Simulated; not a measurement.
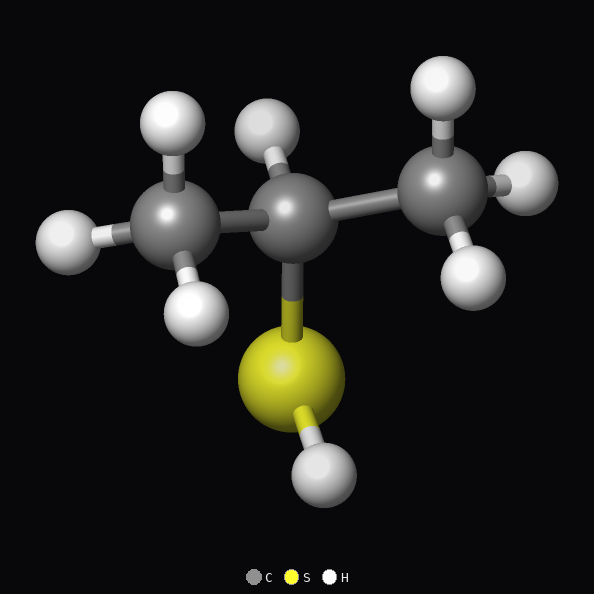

A ball-and-stick model of a molecule.

The computed structure is the end point of a PBE0-D4/def2-TZVP optimisation.

Describe the molecule.

Formula C3H8S. SMILES: `CC(C)S`. It has no ring. Among its groups: thiol. This geometry has Cs symmetry. Coordination: 3 C tetrahedral; 1 S bent.

More results for the same structure follow; atom numbers are the same in all pictures, views and colours differ.

## Dipole moment

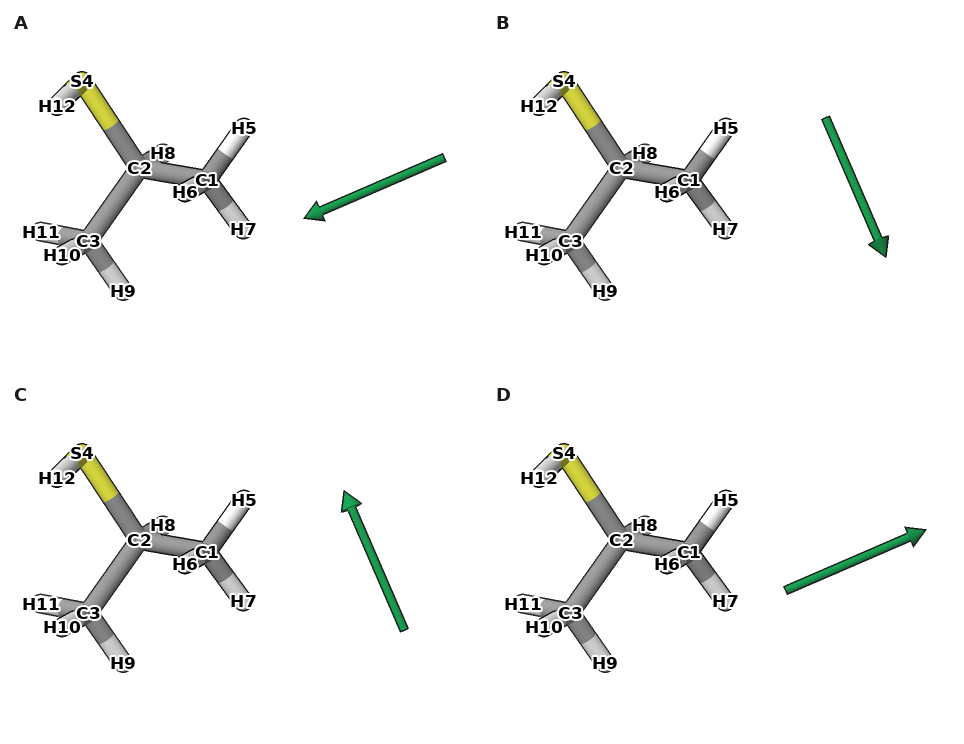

The same molecule four times, each with an arrow. Properties computed with RKS ωB97M-V/def2-TZVPP.

Question: Which arrow points along the dipole moment, from the negative to the positive end?

Answer: B. The dipole moment is 1.61 D; it points from the side of S4 to the side of H7, H9 (the outermost atoms at the two ends).

## Electronic properties

Level of theory: RKS PBE0-D4/def2-TZVPP.

Computed properties:

- HOMO energy (Kohn–Sham orbital): −6.72 eV
- LUMO energy (Kohn–Sham orbital): 0.54 eV
- HOMO–LUMO gap: 7.26 eV
- dispersion correction: −18.8 kJ/mol

## Charges

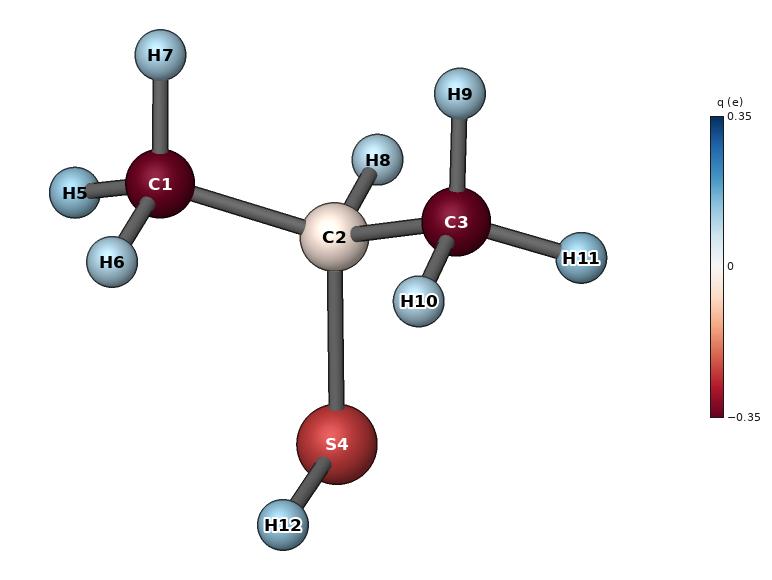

Atoms are coloured by their Mulliken charges. Properties computed with RKS PBE0-D4/def2-TZVP.

Question: Which atom carries the highest charge (most positive or least negative)?

Answer: H5, H11, H12 (0.14 e).

Question: And the lowest?

Answer: C1, C3 (−0.34 e).

List the Mulliken charges.

```
atom  value (e)
  C1      −0.34
  C2      −0.04
  C3      −0.34
  S4      −0.24
  H5       0.14
  H6       0.11
  H7       0.12
  H8       0.11
  H9       0.12
 H10       0.11
 H11       0.14
 H12       0.14
```

## Thermal motion

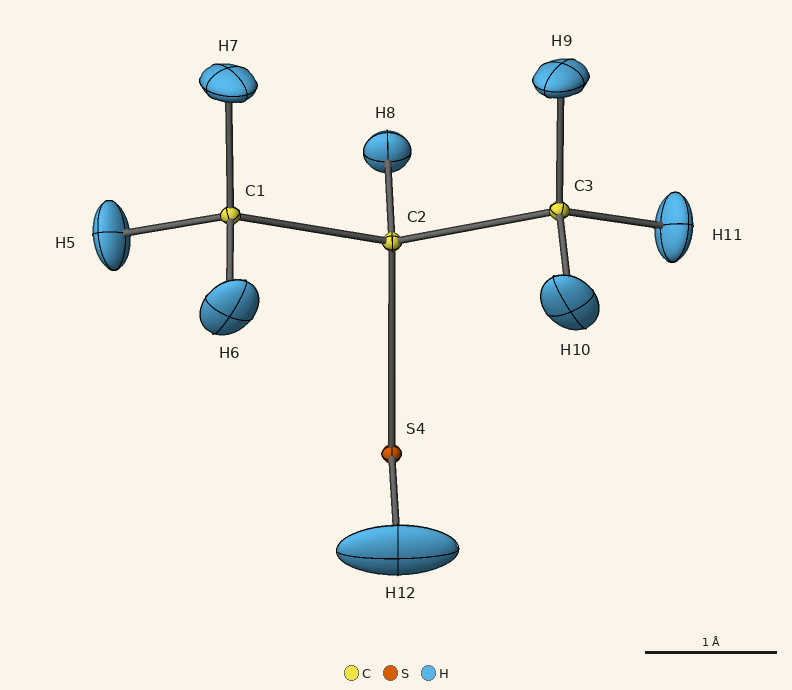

Displacement ellipsoids at the 50 % level, from the internal vibrations of the free molecule (harmonic, no overall translation or rotation; no half-axis is drawn under 0.075 Å). Vibrations computed with RKS PBE0-D4/def2-TZVP. Temperature: 100 K.

Give the displacement parameters, one line for each set of equivalent atoms.

```csv
atom,U_eq (Å²),rms amplitudes (Å)
"C1, C3",0.0013,"0.023, 0.037, 0.045"
C2,0.0015,"0.037, 0.037, 0.042"
S4,0.00039,"0.010, 0.020, 0.026"
"H5, H11",0.0178,"0.078, 0.130, 0.174"
"H6, H10",0.0189,"0.074, 0.132, 0.184"
"H7, H9",0.0180,"0.082, 0.128, 0.175"
H8,0.0115,"0.082, 0.117, 0.118"
H12,0.0391,"0.078, 0.144, 0.301"
```

Mulliken values depend strongly on the basis set and can even reverse the polarity of a bond.

Wall times with 12 atoms in the input: PBE0-D4/def2-TZVPP single point, 1.8 s; wB97M-V/def2-TZVPP single point, 6 s; PBE0-D4/def2-TZVP relaxation, 10 s; PBE0-D4/def2-TZVP vibrational analysis, 93 s. They ran on 4 threads (processor not recorded). Each time covers all that its run computed. The program was a development build.
